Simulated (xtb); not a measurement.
Geometry relaxation, with input and output: AlClF (part 1 of 3)

AlClF, multiplicity 2, SMILES [F][Al][Cl], computed with GFN2-xTB, GBSA solvent methanol (xtb 6.7.1).

The geometry: force field.

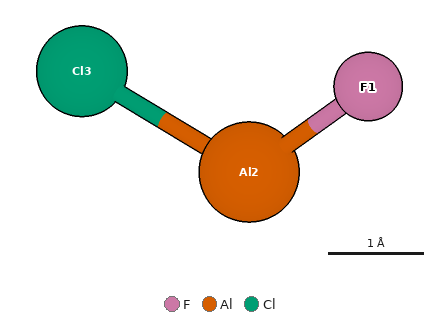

**Figure 1.** The structure as given in the input (ball-and-stick view, seen at a tilt; atoms are numbered from 1 in the order of the input). Sticks mark near contacts. Bond lengths as drawn: Al–Cl 2.18 Å and Al–F 1.74 Å.

Input file (struc.tmol)
```
$coord
     -1.988558800944      2.183956482230     -0.867006345978  f
     -0.817117576288     -0.873998332639     -0.536493246781  al
      2.784889389861     -1.432412402466      1.378555207914  cl
$end
```

File .CHRG
```
0
```

File .UHF
```
1
```

Launched with:
```bash
xtb struc.tmol --gbsa methanol reference -o vtight --gfn 2 -v --pop -P 1 > out.txt
```

The program's output
```
* xtb version 6.7.1
$$$$$$$$$$$$$$$$$$$$$$$$$$$$$$$$$$$$$$$$$$$$$$$$$$$$$$$$$$$$$$$$$$$$$$$$
 CONSTRAINTS & SCANS: DEBUG SECTION
$$$$$$$$$$$$$$$$$$$$$$$$$$$$$$$$$$$$$$$$$$$$$$$$$$$$$$$$$$$$$$$$$$$$$$$$
   ID    Z sym.   atoms
    1    9 f      1
    2   13 al     2
    3   17 cl     3
$$$$$$$$$$$$$$$$$$$$$$$$$$$$$$$$$$$$$$$$$$$$$$$$$$$$$$$$$$$$$$$$$$$$$$$$

           -------------------------------------------------
          |                Calculation Setup                |
           -------------------------------------------------

          program call               : xtb struc.tmol --gbsa methanol reference -o vtight --gfn 2 -v --pop -P 1
          coordinate file            : struc.tmol
          xtbhome directory          : .
          path for xtb               : [file]
          xcontrol input file        : struc.tmol
          omp threads                :                     1

           -------------------------------------------------
          |                 G F N 2 - x T B                 |
           -------------------------------------------------

      * Hamiltonian:
        H0-scaling (s, p, d)           1.850000    2.230000    2.230000
        zeta-weighting                 0.500000
      * Dispersion:
        s8                             2.700000
        a1                             0.520000
        a2                             5.000000
        s9                             5.000000
      * Repulsion:
        kExp                           1.500000    1.000000
        rExp                           1.000000
      * Coulomb:
        alpha                          2.000000
        third order                    shell-resolved
        anisotropic                    true
        a3                             3.000000
        a5                             4.000000
        cn-shift                       1.200000
        cn-exp                         4.000000
        max-rad                        5.000000

      * Solvation model:               GBSA
        Solvent                        methanol
        Parameter file                 internal GFN2-xTB/GBSA
        Dielectric constant                3.2700E+01
        Reference state                gsolv=reference [X=1]
        Free energy shift                  3.8617E-03 Eh       2.4232E+00 kcal/mol
        Temperature                        2.9815E+02 K
        Density                            7.9200E-01 kg/L
        Solvent mass                       3.2040E+01 g/mol
        Interaction kernel             Still
        Born radius scaling (c1)           1.6087E+00
        Born radii integrator          GBOBC
        Born offset                        5.6550E-04 a0       1.0686E-03 AA
        H-bond correction              true
        Ion screening                  false
        Surface tension                    1.0000E-05 Eh       1.5569E+01 dyn/cm
        Grid points                               230 per atom

          ...................................................
          :                      SETUP                      :
          :.................................................:
          :  # basis functions                  24          :
          :  # atomic orbitals                  22          :
          :  # shells                            8          :
          :  # electrons                        17          :
          :  max. iterations                   250          :
          :  Hamiltonian                  GFN2-xTB          :
          :  restarted?                      false          :
          :  GBSA solvation                   true          :
          :  PC potential                    false          :
          :  electronic temp.          300.0000000     K    :
          :  accuracy                    1.0000000          :
          :  -> integral cutoff          0.2500000E+02      :
          :  -> integral neglect         0.1000000E-07      :
          :  -> SCF convergence          0.1000000E-05 Eh   :
          :  -> wf. convergence          0.1000000E-03 e    :
          :  Broyden damping             0.4000000          :
          :  net charge                          0          :
          :  unpaired electrons                  1          :
          ...................................................

 iter      E             dE          RMSdq      gap      omega  full diag
   1    -10.4480680 -0.104481E+02  0.142E+01    2.55       0.0  T
   2    -10.4588873 -0.108192E-01  0.944E+00    3.04       1.0  T
   3    -10.4571060  0.178125E-02  0.260E+00    3.93       1.0  T
   4    -10.4608134 -0.370743E-02  0.102E+00    3.59       1.0  T
   5    -10.4612029 -0.389421E-03  0.469E-01    3.68       1.0  T
   6    -10.4614751 -0.272201E-03  0.240E-01    3.61       1.0  T
   7    -10.4614715  0.355448E-05  0.214E-01    3.60       1.0  T
   8    -10.4614767 -0.517352E-05  0.218E-01    3.63       1.0  T
   9    -10.4615124 -0.357128E-04  0.650E-02    3.61       1.0  T
  10    -10.4615088  0.358116E-05  0.823E-02    3.62       1.0  T
  11    -10.4615121 -0.326078E-05  0.531E-02    3.62       1.1  T
  12    -10.4615140 -0.193343E-05  0.137E-02    3.61       4.2  T
  13    -10.4615141 -0.607375E-07  0.107E-02    3.61       5.4  T
  14    -10.4615142 -0.859374E-07  0.236E-03    3.61      24.5  T
  15    -10.4615142 -0.359301E-08  0.105E-03    3.61      55.2  T
  16    -10.4615142 -0.975922E-09  0.368E-05    3.61    1569.9  T
  17    -10.4615142 -0.113332E-11  0.129E-05    3.61    4464.3  T

   *** convergence criteria satisfied after 17 iterations ***

         #    Occupation            Energy/Eh            Energy/eV
      -------------------------------------------------------------
         1        2.0000           -1.0652031             -28.9857
       ...           ...                  ...                  ...
         3        2.0000           -0.5305550             -14.4371
         4        2.0000           -0.5166086             -14.0576
         5        2.0000           -0.5165159             -14.0551
         6        2.0000           -0.4830554             -13.1446
         7        2.0000           -0.4604850             -12.5304
         8        2.0000           -0.4584553             -12.4752
         9        1.0000           -0.3734355             -10.1617 (HOMO)
        10                         -0.2407080              -6.5500 (LUMO)
        11                         -0.2069936              -5.6326
        12                         -0.1832863              -4.9875
        13                         -0.1282233              -3.4891
        14                         -0.0828260              -2.2538
       ...                                ...                  ...
        22                          0.7244803              19.7141
      -------------------------------------------------------------
                  HL-Gap            0.1327275 Eh            3.6117 eV
             Fermi-level           -0.3615086 Eh           -9.8371 eV

 SCC (total)                   0 d,  0 h,  0 min,  0.002 sec
 SCC setup                      ...        0 min,  0.000 sec (  4.502%)
 Dispersion                     ...        0 min,  0.000 sec (  0.646%)
 classical contributions        ...        0 min,  0.000 sec (  0.479%)
 integral evaluation            ...        0 min,  0.000 sec ( 13.453%)
 iterations                     ...        0 min,  0.001 sec ( 62.547%)
 molecular gradient             ...        0 min,  0.000 sec ( 16.333%)
 printout                       ...        0 min,  0.000 sec (  1.711%)

         :::::::::::::::::::::::::::::::::::::::::::::::::::::
         ::                     SUMMARY                     ::
         :::::::::::::::::::::::::::::::::::::::::::::::::::::
         :: total energy             -10.451084073618 Eh    ::
         :: total w/o Gsasa/hb       -10.449602087669 Eh    ::
         :: gradient norm              0.050871443598 Eh/a0 ::
         :: HOMO-LUMO gap              3.611699500833 eV    ::
         ::.................................................::
         :: HOMO orbital eigv.       -10.161696646157 eV    ::
         :: LUMO orbital eigv.        -6.549997145323 eV    ::
         ::.................................................::
         :: SCC energy               -10.461514165626 Eh    ::
         :: -> isotropic ES            0.036180011394 Eh    ::
         :: -> anisotropic ES          0.001908836345 Eh    ::
         :: -> anisotropic XC         -0.002842838157 Eh    ::
         :: -> dispersion             -0.001307613684 Eh    ::
         :: -> Gsolv                  -0.003972085881 Eh    ::
         ::    -> Gelec               -0.002490099932 Eh    ::
         ::    -> Gsasa               -0.005200049042 Eh    ::
         ::    -> Ghb                 -0.000143619760 Eh    ::
         ::    -> Gshift               0.003861682853 Eh    ::
         :: repulsion energy           0.010430092007 Eh    ::
         :: add. restraining           0.000000000000 Eh    ::
         :: total charge               0.000000000000 e     ::
         ::.................................................::
         :: atomisation energy         0.449332802968 Eh    ::
         :::::::::::::::::::::::::::::::::::::::::::::::::::::

      -----------------------------------------------------------
     |                   =====================                   |
     |                        A N C O P T                        |
     |                   =====================                   |
     |               Approximate Normal Coordinate               |
     |                Rational Function Optimizer                |
      -----------------------------------------------------------
      -----------------------------------------------------------
     |                   =====================                   |
     |                        A N C O P T                        |
     |                   =====================                   |
     |               Approximate Normal Coordinate               |
     |                Rational Function Optimizer                |
      -----------------------------------------------------------

          ...................................................
          :                      SETUP                      :
          :.................................................:
          :   optimization level         verytight          :
          :   max. optcycles                   200          :
          :   ANC micro-cycles                  20          :
          :   degrees of freedom                 3          :
          :.................................................:
          :   RF solver                   davidson          :
          :   write xtbopt.log                true          :
          :   linear?                        false          :
          :   energy convergence         0.1000000E-06 Eh   :
          :   grad. convergence          0.2000000E-03 Eh/α :
          :   maxmium RF displ.          1.0000000          :
          :   Hlow (freq-cutoff)         0.1000000E-01      :
          :   Hmax (freq-cutoff)         5.0000000          :
          :   S6 in model hess.         20.0000000          :
          ...................................................

generating ANC from exact Hessian ...
Using Lindh-Hessian (1995)
 Shifting diagonal of input Hessian by    0.0000000000000000
 Lowest  eigenvalues of input Hessian
    0.000000    0.000000    0.000000    0.000000    0.000000    0.000000
    0.011123    0.167986    0.994603
 Highest eigenvalues
    0.000000    0.000000    0.000000    0.011123    0.167986    0.994603

........................................................................
.............................. CYCLE    1 ..............................
........................................................................

 iter      E             dE          RMSdq      gap      omega  full diag
   1    -10.4615142 -0.104615E+02  0.137E-06    3.61       0.0  T
   2    -10.4615142  0.355271E-14  0.706E-07    3.61   81747.9  T
   3    -10.4615142 -0.248690E-13  0.429E-07    3.61  100000.0  T
     SCC iter.                  ...        0 min,  0.000 sec
     gradient                   ...        0 min,  0.000 sec
 * total energy  :   -10.4510841 Eh     change       -0.1332268E-12 Eh
   gradient norm :     0.0508714 Eh/α   predicted     0.0000000E+00 (-100.00%)
   displ. norm   :     0.2926118 α      lambda       -0.1161307E-01
   maximum displ.:     0.2389344 α      in ANC's #2, #1, #3, ...

........................................................................
.............................. CYCLE    2 ..............................
........................................................................

 iter      E             dE          RMSdq      gap      omega  full diag
   1    -10.4756931 -0.104757E+02  0.247E+00    3.45       0.0  T
   2    -10.4767065 -0.101338E-02  0.164E+00    3.53       1.0  T
   3    -10.4767556 -0.490621E-04  0.125E+00    3.56       1.0  T
   4    -10.4767696 -0.140055E-04  0.228E-01    3.60       1.0  T
   5    -10.4767802 -0.105884E-04  0.111E-01    3.59       1.0  T
   6    -10.4767828 -0.268924E-05  0.460E-02    3.59       1.3  T
   7    -10.4767841 -0.125816E-05  0.257E-02    3.59       2.2  T
   8    -10.4767848 -0.677701E-06  0.792E-03    3.59       7.3  T
   9    -10.4767848 -0.315741E-07  0.188E-03    3.59      30.8  T
  10    -10.4767848 -0.730749E-09  0.109E-03    3.59      53.1  T
  11    -10.4767848 -0.429992E-09  0.491E-04    3.59     117.7  T
  12    -10.4767848 -0.233928E-09  0.114E-04    3.59     508.5  T
     SCC iter.                  ...        0 min,  0.001 sec
     gradient                   ...        0 min,  0.000 sec
 * total energy  :   -10.4567282 Eh     change       -0.5644124E-02 Eh
   gradient norm :     0.0301397 Eh/α   predicted    -0.6303698E-02 (  11.69%)
   displ. norm   :     0.0450326 α      lambda       -0.1118859E-02
   maximum displ.:     0.0351861 α      in ANC's #2, #3, #1, ...

........................................................................
.............................. CYCLE    3 ..............................
........................................................................

 iter      E             dE          RMSdq      gap      omega  full diag
   1    -10.4761916 -0.104762E+02  0.357E-01    3.61       0.0  T
   2    -10.4762202 -0.286426E-04  0.112E-01    3.60       1.0  T
   3    -10.4762235 -0.329246E-05  0.396E-02    3.59       1.5  T
   4    -10.4762243 -0.860283E-06  0.353E-02    3.59       1.6  T
   5    -10.4762246 -0.271301E-06  0.230E-02    3.59       2.5  T
   6    -10.4762250 -0.343561E-06  0.107E-02    3.58       5.4  T
   7    -10.4762250 -0.558677E-07  0.659E-03    3.59       8.8  T
   8    -10.4762250 -0.308170E-07  0.114E-03    3.59      50.8  T
   9    -10.4762250 -0.911200E-10  0.173E-04    3.59     333.5  T
  10    -10.4762250 -0.567901E-11  0.822E-05    3.59     702.0  T
     SCC iter.                  ...        0 min,  0.001 sec
     gradient                   ...        0 min,  0.000 sec
 * total energy  :   -10.4574581 Eh     change       -0.7299476E-03 Eh
   gradient norm :     0.0170521 Eh/α   predicted    -0.5605642E-03 ( -23.20%)
   displ. norm   :     0.0756119 α      lambda       -0.8184816E-03
   maximum displ.:     0.0595314 α      in ANC's #1, #3, #2, ...

........................................................................
.............................. CYCLE    4 ..............................
........................................................................

 iter      E             dE          RMSdq      gap      omega  full diag
   1    -10.4794905 -0.104795E+02  0.620E-01    3.57       0.0  T
   2    -10.4795368 -0.462584E-04  0.412E-01    3.60       1.0  T
   3    -10.4795417 -0.496630E-05  0.268E-01    3.61       1.0  T
   4    -10.4795419 -0.189803E-06  0.900E-02    3.61       1.0  T
   5    -10.4795423 -0.412190E-06  0.810E-03    3.61       7.1  T
   6    -10.4795423 -0.538973E-08  0.290E-03    3.61      19.9  T
   7    -10.4795423 -0.148027E-08  0.111E-03    3.61      52.2  T
   8    -10.4795423 -0.624160E-09  0.643E-04    3.61      89.8  T
   9    -10.4795423 -0.451193E-09  0.385E-04    3.61     149.9  T
     SCC iter.                  ...        0 min,  0.000 sec
     gradient                   ...        0 min,  0.000 sec
 * total energy  :   -10.4578189 Eh     change       -0.3607086E-03 Eh
   gradient norm :     0.0025191 Eh/α   predicted    -0.4115822E-03 (  14.10%)
   displ. norm   :     0.0853061 α      lambda       -0.1133180E-03
   maximum displ.:     0.0852322 α      in ANC's #1, #2, #3, ...

........................................................................
.............................. CYCLE    5 ..............................
........................................................................
```

Run time: the xtb run behind this (3 atoms in its input) took 0.03 s of wall time on one thread of AMD EPYC 9R45 (Zen 5). The host was shared with other jobs.
